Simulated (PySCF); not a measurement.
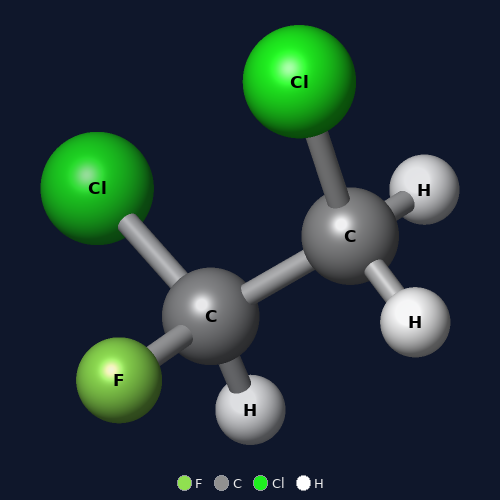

Source: calculation with PySCF.

Ball-and-stick drawing of a structure.

Question: Which formula does it have?

Answer: C2H3Cl2F, 8 atoms: 2 carbon, 3 hydrogen, 2 chlorine and 1 fluorine.

Question: Which point group does it belong to?

Answer: C1.

Cost: the PBE0-D4/def2-TZVP run behind this (8 atoms in its input) took 5.4 min on 4 threads of Arm Neoverse V2. The host was shared, so the time is rough.
